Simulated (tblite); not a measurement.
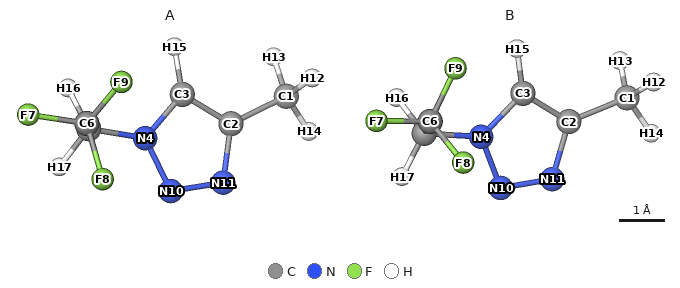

Two geometries of C₅H₆F₃N₃, drawn at one scale. One is the start of a relaxation, the other its converged end. The picture is a ball-and-stick view, seen from a free direction.

Method: GFN2-xTB geometry optimisation, gas phase (tblite 0.8.0). 

Which one is relaxed?

Structure B is the relaxed one. The energy falls by 47.1 kJ/mol in 88 geometry steps. An F atom moves most after the best rigid fit: 0.60 Å. Largest moves by element: F 0.60 Å, N 0.46 Å, H 0.44 Å, C 0.17 Å. Some distances before and after: C–C 1.463 → 1.530 Å, C–F 1.395 → 1.333 Å, N–N 1.321 → 1.271 Å, C–C 1.510 → 1.484 Å. Bond angles that change, for instance: N–C–C 118.5° → 111.8°, C–C–F 118.7° → 112.0°, C–C–F 106.6° → 112.8°. Groups turn about C–N by about 25°.

The GFN2-xTB geometry optimisation behind this (17 atoms in its input) took 0.51 s of wall time on one thread of Arm Neoverse V2, with a peak memory of 0.18 GiB. The host was shared, so the time is rough.
